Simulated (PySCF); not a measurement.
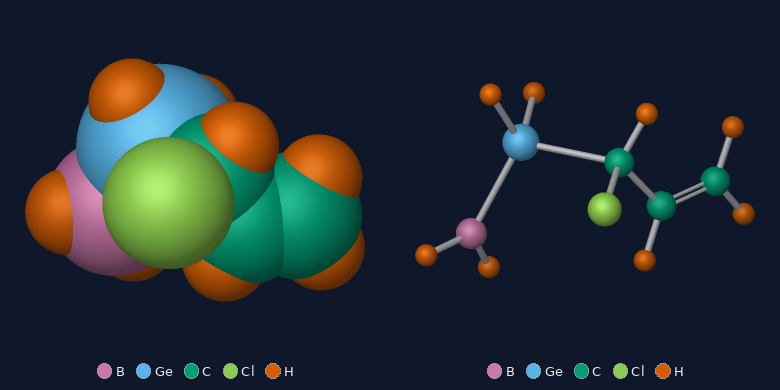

The same structure drawn twice, from different directions.

Computed geometry: GFN2-xTB optimisation. No frequency run is at hand to confirm it as a minimum.

Describe the molecule.

It has 14 atoms: 3 carbon, 8 hydrogen, 1 boron, 1 chlorine and 1 germanium (C₃H₈BClGe). SMILES: `[BH2][GeH2][C@@H](Cl)C=C`. Among its groups: alkene, C–Cl bond, B–H bond. The point group is C1. Coordination: 1 B trigonal planar; 1 Ge tetrahedral; 1 C tetrahedral; 2 C trigonal planar.

More results for the same structure follow; atom numbers are the same in all pictures, views and colours differ.

Geometry

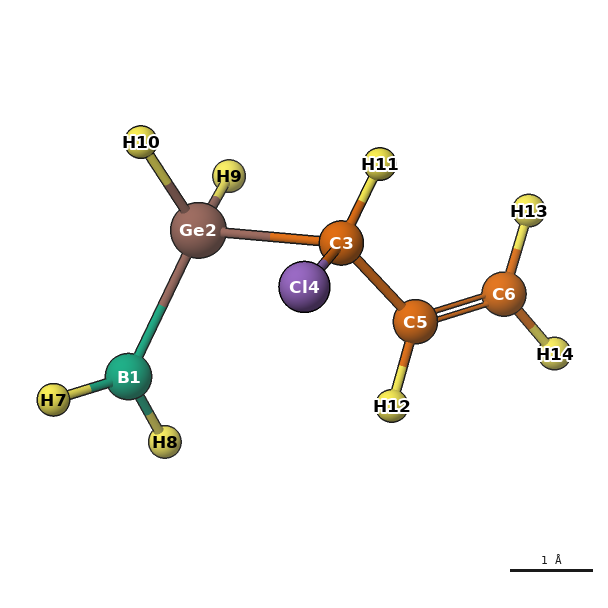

No frequency run is at hand to confirm it as a minimum.

Which atoms are bonded, and how long are the bonds?

| bond | length (Å) |
| --- | --- |
| B1–Ge2 | 2.003 |
| B1–H7 | 1.165 |
| B1–H8 | 1.167 |
| Ge2–C3 | 2.019 |
| Ge2–H9 | 1.511 |
| Ge2–H10 | 1.505 |
| C3–Cl4 | 1.791 |
| C3–C5 | 1.475 |
| C3–H11 | 1.089 |
| C5–C6 | 1.323 |
| C5–H12 | 1.083 |
| C6–H13 | 1.078 |
| C6–H14 | 1.076 |

Dipole moment

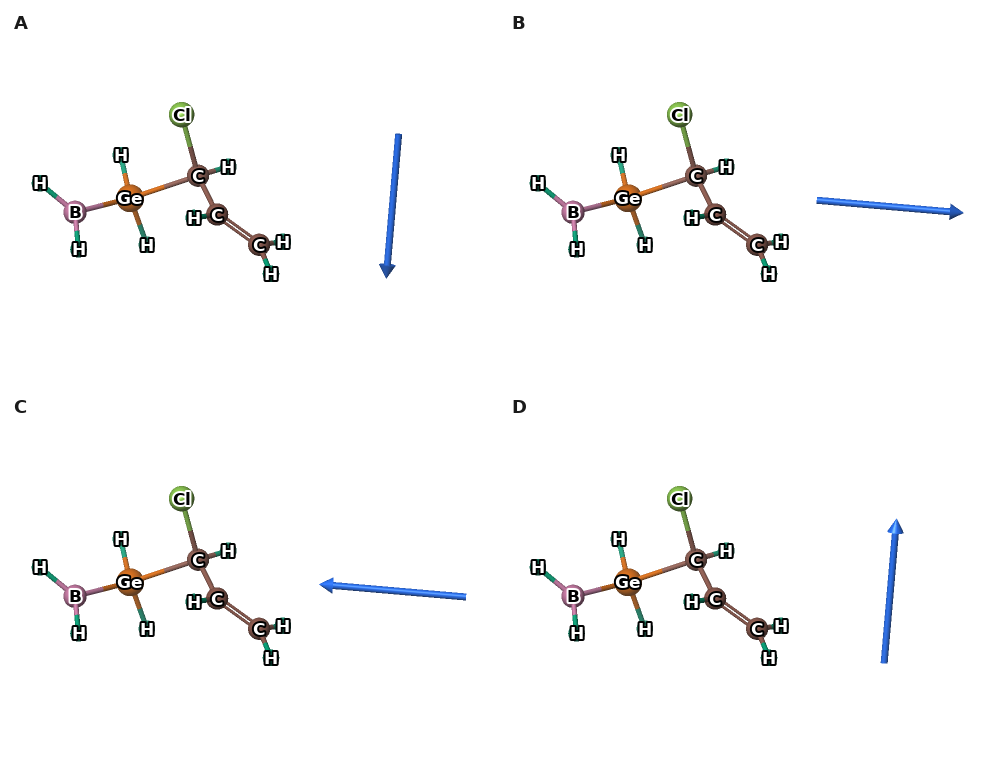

The same molecule four times, each with an arrow. No frequency run is at hand to confirm it as a minimum. Properties computed with B3LYP/pcJ-1 (pcSseg-1 on Ge), gas phase (PySCF 2.14.0).

**Which arrow points along the dipole moment, from the negative to the positive end?**

A. The dipole moment is 1.76 D.

Spin–spin coupling

No frequency run is at hand to confirm it as a minimum. Properties computed with B3LYP/pcJ-1 (pcSseg-1 on Ge) indirect spin-spin coupling, non-relativistic, gas phase (PySCF 2.14.0). Isotopes: 11B, 13C, 1H.

Give the spin–spin coupling constants of these pairs, with the number of bonds between them: B1/H8, B1/H7, B1/H9, B1/C3, B1/H10, B1/H11.

```csv
pair,bonds apart,J (Hz)
"B1, H8",1,135.8
"B1, H7",1,140.0
"B1, H9",2,10.0
"B1, C3",2,1.6
"B1, H10",2,8.6
"B1, H11",3,2.7
```

Quadrupole coupling

No frequency run is at hand to confirm it as a minimum. Electric field gradients from the ground-state density, B3LYP/pcJ-1 (pcSseg-1 on Ge) (PySCF 2.14.0), non-relativistic apart from any core potentials.

Give the largest field-gradient component, the quadrupole coupling constant and the asymmetry for 11B at B1 (Q = 40.59 mb), 73Ge at Ge2 (Q = −196 mb), 35Cl at Cl4 (Q = −81.7 mb).

```tsv
atom	V_zz (a.u.)	e²qQ/h (MHz)	η
B1	0.650	6.19	0.12
Ge2	1.081	−49.8	0.95
Cl4	3.843	−73.8	0.04
```

The geometry is semi-empirical. Around B, Ge such bond lengths and angles can be off by a tenth of an ångström or more and by several degrees, and values that hang on the shape move with them.

Run time: the PySCF run behind this (14 atoms in its input) took 2.4 min on one thread of AMD EPYC, with a peak memory of 1 GiB. The host was shared with other jobs, which can slow a run.
